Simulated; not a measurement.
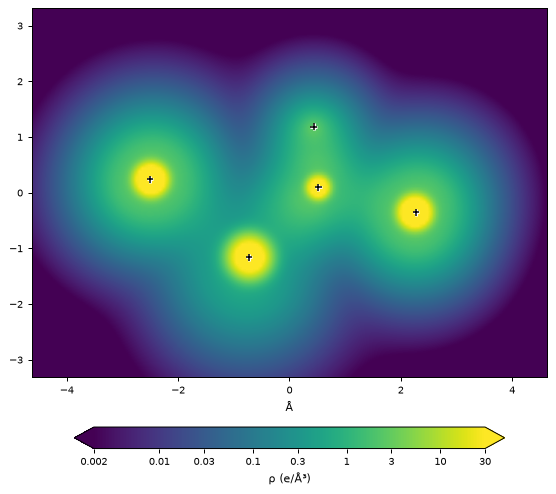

The total electron density on a plane through atoms (crosses mark nuclei in the plane).

Theory: isolated molecule in a Gaussian basis; Kohn-Sham density functional theory, functional PBE0.

Candidates:
A. CH2NSb (SMILES C=[N+]=[Sb-]) (triplet)
B. CHCl2Si (SMILES Cl/C=[Si-]/Cl) (charge −1)
C. FN2Si (SMILES F[Si]1=N[N-]1) (charge −1)

**Which candidate gave the map?**

Candidate B: CHCl2Si on the molecular plane, which holds C, Cl, Si and H. C–Si (1.77 Å): the density is about 1.1 e/Å³ at the midpoint. C–Cl (1.80 Å): the density is about 1.2 e/Å³ at the midpoint.

Timing: 3 timed runs behind this (inputs of 4 to 5 atoms) took 1.4 to 6.3 s of wall time each, on 1 to 2 threads of Intel Xeon 6975P-C (Granite Rapids). The hosts were shared, and the program was a development build.
